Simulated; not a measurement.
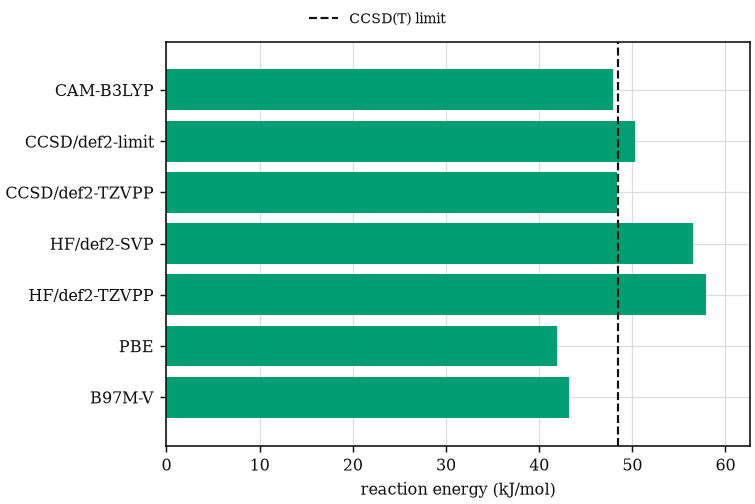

Electronic reaction energy of AlHBrF ([F][AlH][Br]) + H₂S (S) → AlH₂SF ([F][AlH][SH]) + HBr (Br) (SMILES in brackets) at several levels (functionals in def2-TZVPP unless a basis is named), isolated molecules at PBE0-D4 triple-zeta geometries, minima by their frequencies, no zero-point or thermal terms. The line is frozen-core CCSD(T) at the basis limit (MP2 extrapolated from triple and quadruple zeta, plus CCSD(T) less MP2 in a smaller set). No dispersion term is added to CAM-B3LYP and PBE. The distance of CCSD/def2-TZVPP and HF/def2-SVP to the limit includes basis error.

Which level comes closest to the line (CCSD(T) limit), and which misses most?

Closest CCSD/def2-TZVPP (48.3 kJ/mol), against 48.5 kJ/mol; farthest HF/def2-TZVPP (58.0 kJ/mol).

Give the values.

```tsv
level	kJ/mol	less CCSD(T) limit
CAM-B3LYP	47.9	−0.6
CCSD/def2-limit	50.2	1.8
CCSD/def2-TZVPP	48.3	−0.1
HF/def2-SVP	56.6	8.1
HF/def2-TZVPP	58.0	9.5
PBE	41.9	−6.6
B97M-V	43.2	−5.2
CCSD(T) limit	48.5	0.0
```

Caveats: no scalar relativity up to krypton; outer-core shells are correlated without core-valence functions, which makes the correlated values less sure.
